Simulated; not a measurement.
# Calculations on C2H6Cl2FGa

**1. Relaxation**

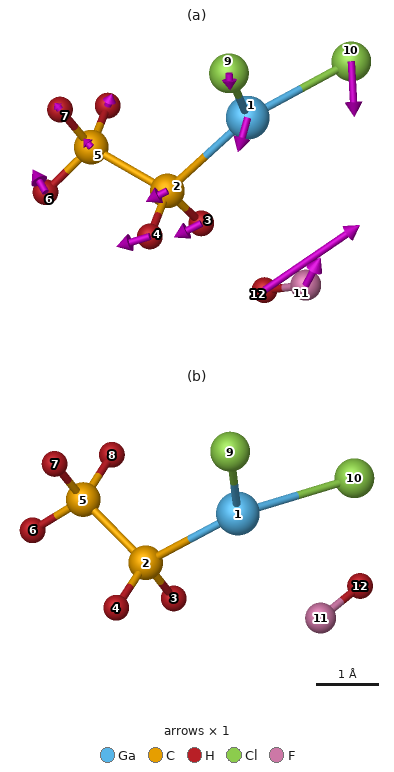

The structure of C2H6Cl2FGa before (top) and after (bottom) a relaxation, at one scale. The purple arrows give the displacements, at their true length.

A ball-and-stick model, seen at a tilt.

The run was meant to prepare an end point of a later path (reaction) calculation, from a guessed geometry; whether the relaxed structure still is that end point isn't judged here.

The calculation used an electronic-structure code, RKS PBE/def2-SVP.

The input:
```yaml
crystal:
  periodic: [false, false, false]
  atoms:
    - { symbol: Ga, position_ang: [-0.032842, 0.176228, 0.153112] }
    - { symbol: C, position_ang: [0.083672, 0.126386, 2.131428] }
    - { symbol: H, position_ang: [-0.863608, -0.327793, 2.497966] }
    - { symbol: H, position_ang: [0.919422, -0.573132, 2.344136] }
    - { symbol: C, position_ang: [0.318717, 1.488812, 2.79765] }
    - { symbol: H, position_ang: [0.493251, 1.3773, 3.887853] }
    - { symbol: H, position_ang: [1.207035, 1.999537, 2.373105] }
    - { symbol: H, position_ang: [-0.552096, 2.161897, 2.665081] }
    - { symbol: Cl, position_ang: [1.732202, 0.294901, -1.101527] }
    - { symbol: Cl, position_ang: [-1.894489, 0.397374, -0.931005] }
    - { symbol: F, position_ang: [-0.229548, -2.58323, 0.992655] }
    - { symbol: H, position_ang: [-0.342916, -2.122579, 1.794046] }
basis:
  gaussian: { orbitals: def2-SVP }
hamiltonian:
  xc: pbe
relax:
  f_tol: 0.03
  max_steps: 50
```

Run as
```bash
dft run input.yaml --threads 4 --pin off --max-ram 5120MiB --backend cpu --events-out ev --progress --plain --runs-dir out
```

**Describe what moved and what it gained.**

After 24 accepted moves (26 points after the start) the energy has fallen by 44.2 kJ/mol. Largest force component: 0.44 eV/Å at the start, 0.013 eV/Å at the end. The line search rejected the trial steps at points 9, 15 of the run, counted from 0. The largest move after the best rigid fit is that of H12, 1.91 Å. Largest moves by element: H 1.91 Å, Cl 0.91 Å, Ga 0.59 Å, F 0.56 Å, C 0.40 Å. Among the contacts that change: Cl10–H12 4.023 → 2.028 Å, Ga1–F11 2.891 → 2.212 Å, Ga1–H12 2.841 → 2.309 Å, Ga1–Cl10 2.166 → 2.262 Å. Bond angles that change, for instance: C2–Ga1–Cl9 122.1° → 126.4°, C2–Ga1–Cl10 123.6° → 119.5°, Cl9–Ga1–Cl10 113.9° → 111.1°.

**2. Relaxation**

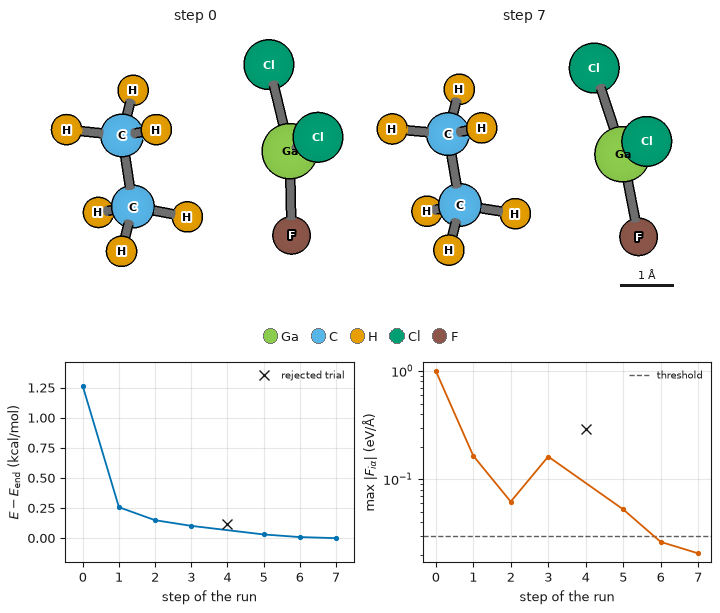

First and last geometry of a relaxation of C₂H₆Cl₂FGa, with the history of the run. A ball-and-stick model, seen at a tilt.

The run was meant to prepare an end point of a later path (reaction) calculation, from a guessed geometry; whether the relaxed structure still is that end point isn't judged here.

Method: RKS PBE/def2-SVP. Set-up: no spin polarisation; force threshold 0.03 eV/Å; at most 50 steps.

**Read the history and describe the run.**

It converged. The atom that moves furthest after the best rigid fit is the F atom (0.36 Å). Largest moves by element: F 0.36 Å, Ga 0.10 Å, Cl 0.10 Å, H 0.08 Å, C 0.07 Å. Near-neighbour distances that change, for instance: F–Ga 1.731 → 1.760 Å. Over 6 accepted moves (7 points after the start) the energy falls by 1.26 kcal/mol. The largest force component goes from 1 to 0.021 eV/Å. The line search rejected the trial step at point 4 of the run, counted from 0.

```tsv
step	E − E(0), kcal/mol	largest force component, eV/Å	note
0	0.00	1.0017	
1	-1.01	0.1648	
2	-1.11	0.0621	
3	-1.16	0.1621	
4	-1.15	0.2909	rejected
5	-1.23	0.0527	
6	-1.25	0.0264	
7	-1.26	0.0207
```

**3. Path**

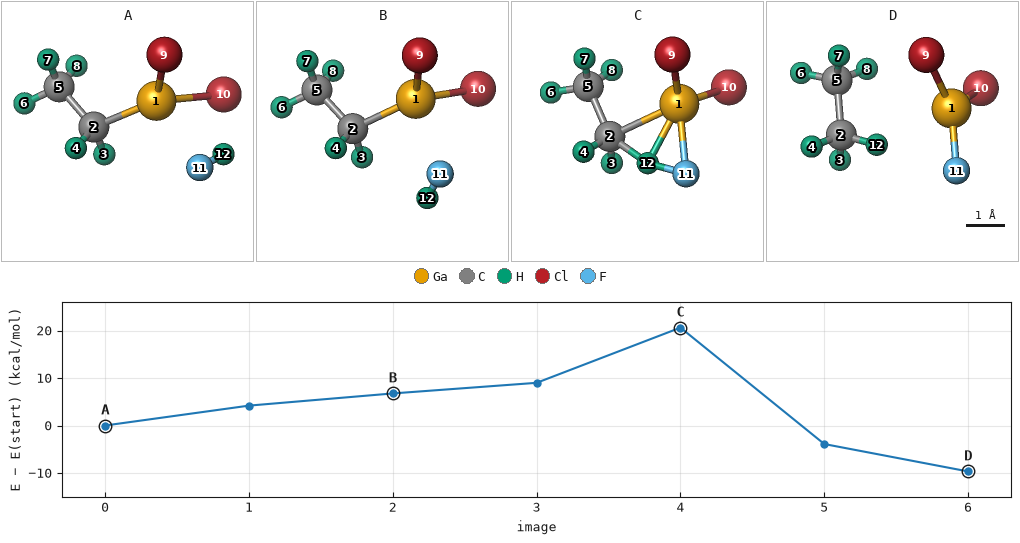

A search for the minimum-energy path of C2H6Cl2FGa by the nudged elastic band. Images are numbered from 0 (start) to 6 (end). Frames A to D are images 0, 2, 4, 6. The picture is a ball-and-stick view, seen at a tilt.

Computed with an electronic-structure code, RKS PBE/def2-SVP. Settings: 5 movable images; climbing image; force threshold 0.05 eV/Å; iteration limit 60; starting path through a guess of the saddle point.

**Read off the barrier and say what moves.**

The highest point, image 4, lies 20.6 kcal/mol above the start and 30.3 kcal/mol above the end; the end is at −9.7 kcal/mol relative to the start. Breaking: F11–H12 (0.98 → 1.20 at the top → 2.53 Å), Ga1–C2 (1.97 → 2.17 at the top → 3.26 Å). Forming: C2–H12 (3.62 → 1.43 at the top → 1.12 Å), Ga1–F11 (2.21 → 1.98 at the top → 1.76 Å). The band converged in 12 iterations. The largest component of the band force went from 39 to 0.022 eV/Å. The climbing image converged on the top of the path. Its vibrational analysis gives 2 imaginary modes over 30i cm⁻¹, so it isn't confirmed as a transition state.

Wall time of the runs: PBE/def2-SVP relaxation (2 runs, 12 atoms), 8.1 to 27 s each; PBE/def2-SVP vibrational analysis, 41 s; PBE/def2-SVP path search (12 atoms), 58 s. They ran on 4 threads of Intel Xeon 6975P-C (Granite Rapids). This isn't a like-for-like benchmark. The hosts were shared, so the times are rough. The program was a development build.
